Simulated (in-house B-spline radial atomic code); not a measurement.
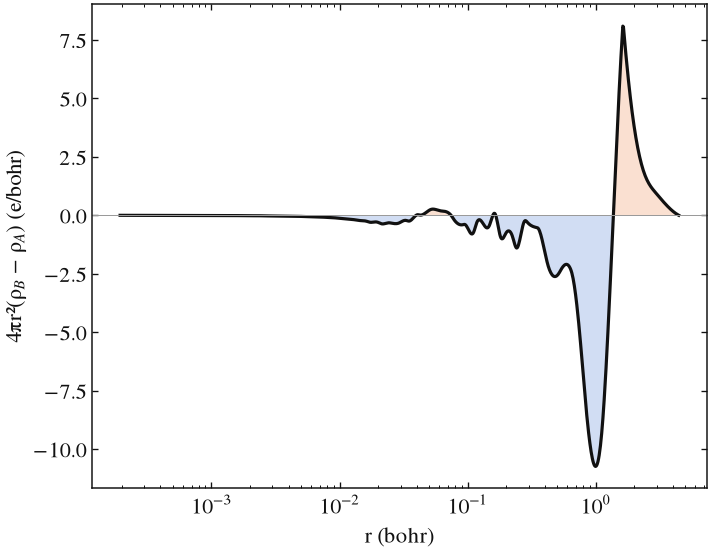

The Lr²⁺ ion in [Rn] 5f14 7p1 (open shells shared over both j by 2j + 1) was computed in two surroundings: the hard spherical wall at 1.65 bohr; the hard spherical wall at 4.48 bohr. The calculation used an in-house B-spline radial code at this level: Dirac-Coulomb LDA (Slater, VWN5), spherical fractional occupations, Fermi nucleus, hard spherical wall, basis-set limit.

The plot shows the radial density of run B less that of run A; on the logarithmic r axis, areas aren't charges.

Question: Assign A and B and describe the change of the density.

Answer: A is the hard spherical wall at 1.65 bohr; B is the hard spherical wall at 4.48 bohr. B holds 5.7 electrons more than A where the difference is positive (most at r = 1.6 bohr) and 5.7 electrons fewer where it is negative (most at r = 0.99 bohr), with no net change. The tighter surroundings push the outer density inwards. The energy of B less that of A is −1060 eV.

Time and hardware: of two timed runs behind this, the shorter took 1.1 s of wall time and the longer 1.2 s, on one thread (processor not recorded).
